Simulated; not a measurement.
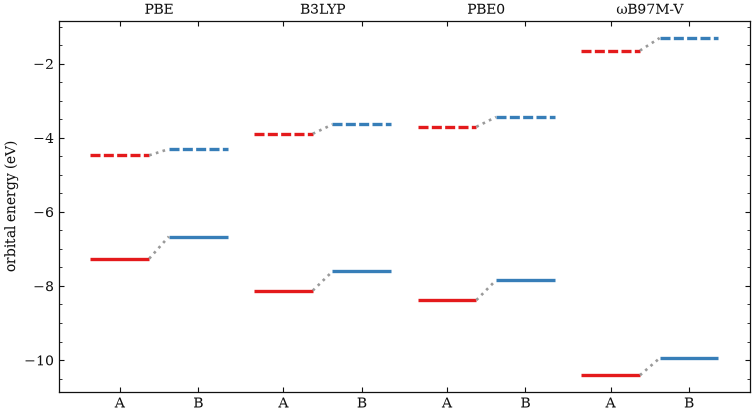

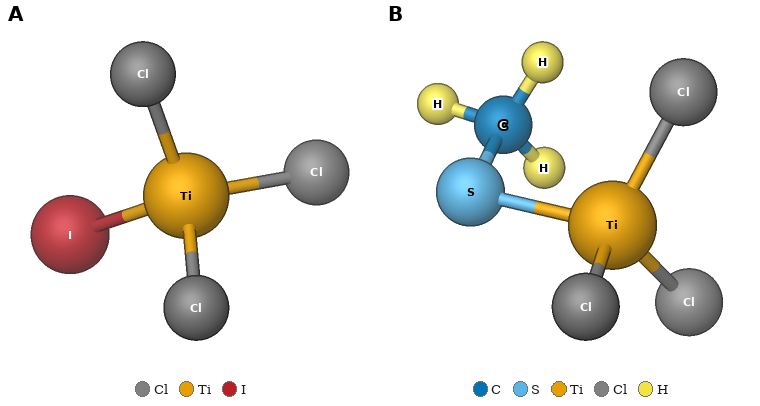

One change: A, TiICl₃ (SMILES [Cl][Ti]([Cl])([Cl])[I]), becomes B, CH₃Cl₃STi (SMILES C[S][Ti]([Cl])([Cl])[Cl]). I on Ti is replaced by CH₃S (bound through S). HOMO (solid) and LUMO (dashed) computed in def2-TZVPP at PBE0-D4/def2-TZVP geometries, both minima by their frequencies, gas phase.

**What does the change do to HOMO and LUMO?**

PBE: the HOMO rises by 0.59 eV, the LUMO rises by 0.17 eV, and the separation goes from 2.79 to 2.36 eV. B3LYP: the HOMO rises by 0.52 eV, the LUMO rises by 0.25 eV, and the separation goes from 4.23 to 3.96 eV. PBE0: the HOMO rises by 0.54 eV, the LUMO rises by 0.27 eV, and the separation goes from 4.68 to 4.40 eV. ωB97M-V: the HOMO rises by 0.46 eV, the LUMO rises by 0.34 eV, and the separation goes from 8.76 to 8.64 eV.

**Do the functionals agree on the effect?**

They agree on the direction for both levels; the HOMO shift lies between 0.46 and 0.59 eV and the LUMO shift between 0.17 and 0.34 eV, while the separations themselves differ by up to 6.3 eV between functionals.

Known limits of this run: core potentials past krypton; spin-orbit coupling is left out, and with I it can shift these values.
